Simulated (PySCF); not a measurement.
**C5H10BFSi: density, localisation and related maps**

The calculation's input:

```
{"job": {"kind": "nmr", "xc": "PBE0", "basis": "pcSseg-1"}, "charge": 0, "multiplicity": 1}
B      2.844467    -0.338632     0.073072
Si     1.069970    -0.066526    -0.688428
C      0.104990     1.481514    -0.076115
C     -1.115490     1.101994     0.780123
C     -1.994885     0.121590     0.069710
C     -1.535943    -1.061450    -0.317125
C     -0.136589    -1.463486    -0.041155
F      0.155913    -2.685641    -0.629468
H      3.032077    -0.297938     1.227758
H      3.769702    -0.568826    -0.602386
H      0.870813    -0.119843    -2.152848
H     -0.241544     2.061735    -0.931700
H      0.746797     2.143447     0.506692
H     -1.680839     2.001825     1.029997
H     -0.760746     0.661421     1.717147
H     -3.012358     0.413286    -0.140669
H     -2.141334    -1.762288    -0.871704
H      0.016240    -1.615866     1.035444
```

Run with:

```sh
OMP_NUM_THREADS=1 python probes_run.py task.json out
```

Geometry: GFN2-xTB.

The calculation used PBE0/pcSseg-1, SCF density, gas phase, non-relativistic in PySCF 2.14.0.

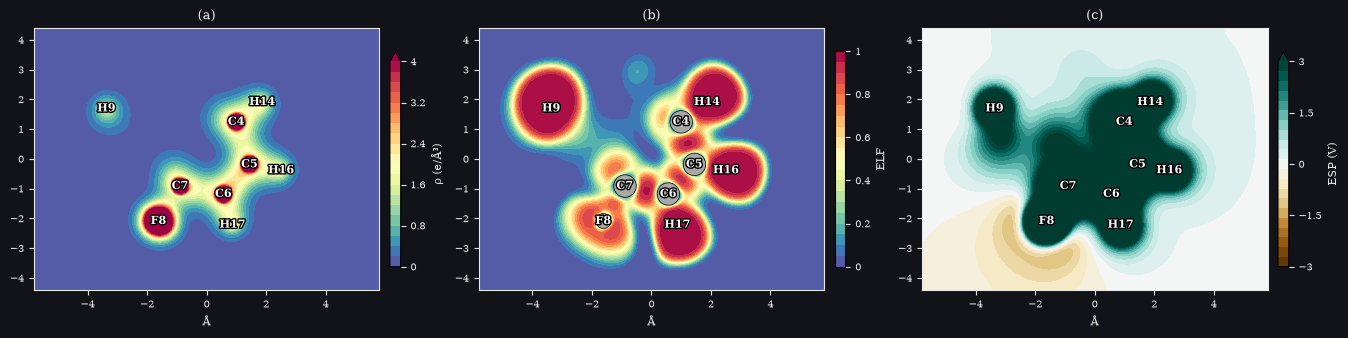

Figure 1. (a) electron density; (b) electron localisation function; (c) molecular electrostatic potential on the plane of atoms C4, C5 and C6. Grey discs cover the atomic cores in the ELF map.

Describe what can be read from this map.

Answer.
- Atoms in the plane: C, F and H.
- C–C (1.33 Å): ρ is about 2.3 e/Å³ halfway; the ELF peaks at about 0.90 between the atoms: a multiple bond.
- C–F (1.39 Å): the density is about 2 e/Å³ at the midpoint, with its minimum of 1.6 e/Å³ about 0.5 Å from C; the ELF peaks at about 0.85 between the atoms; a shared but strongly polarised pair.
- C–H (1.08 Å): ρ is about 2 e/Å³ halfway; the ELF climbs to about 1 towards the hydrogen, as it does in any bond to H (a covalent bond by its length).
- C–C (1.48 Å): the density is about 1.8 e/Å³ at the midpoint; the ELF peaks at about 0.95 between the atoms; localised, covalent bonding.
- The ELF also peaks beside F8, away from the bonds: lone-pair regions.
- In this plane, outside the dense part of the molecule, the potential is most negative (−1.2 V) near F8.

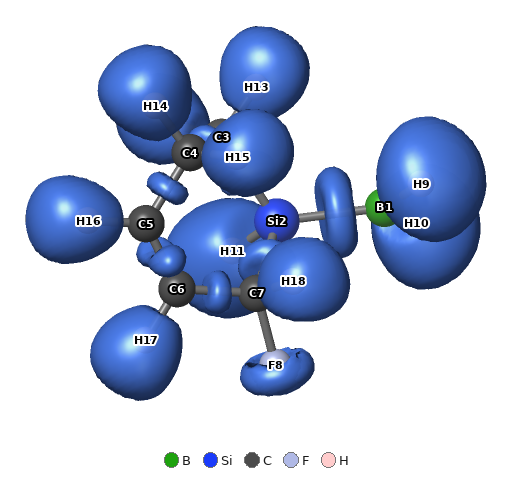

Figure 2. Isosurface of the ELF at 0.85 (blue), seen at a tilt. Core shells and regions of very low density are left out.

Describe the localisation domains.

Answer. The ELF exceeds this value in one region between bonded B–Si atoms (shared pairs), four regions between bonded C–C atoms (shared pairs), two regions between bonded C–Si atoms (shared pairs), ten regions around hydrogen nuclei and one region wrapped around F (its lone pairs, merged into a ring or cap).

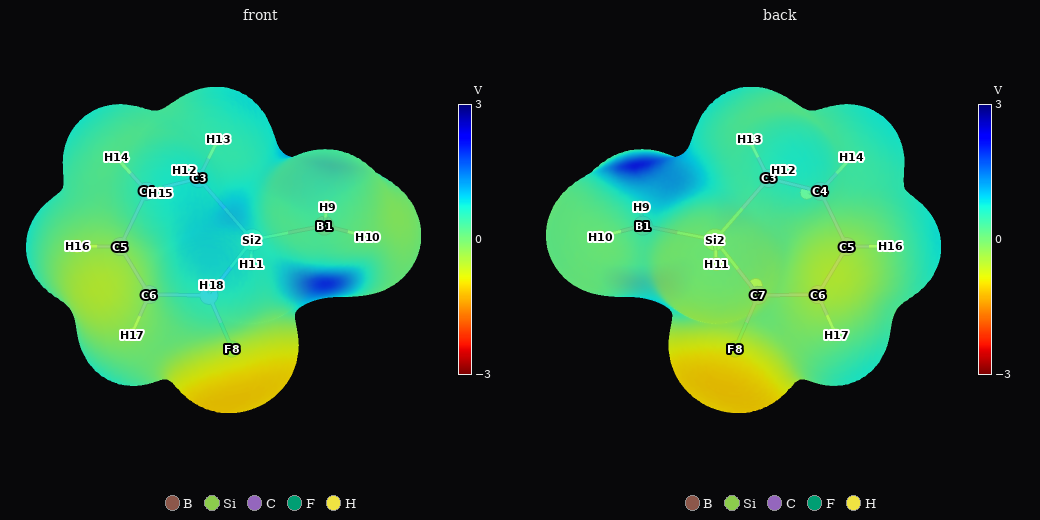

Figure 3. The electrostatic potential painted on the density surface at 0.002 e/bohr³, seen from the front and from behind; red is negative and blue positive.

Describe the electrostatic potential map.

Answer. The most negative region (about −1.1 V, or −25 kcal/mol for a unit charge) lies over F8, the most positive (about +2.0 V, or +46 kcal/mol for a unit charge) over B1.

What dipole moment does the calculation give?

Answer. Its dipole moment is 2.32 D.

Run time: the PBE0/pcSseg-1 NMR shielding run behind this (18 atoms in its input) needed 80 s of wall time on one thread of Arm Neoverse N1, with a peak memory of 0.86 GiB. The host was shared, so the time is rough.
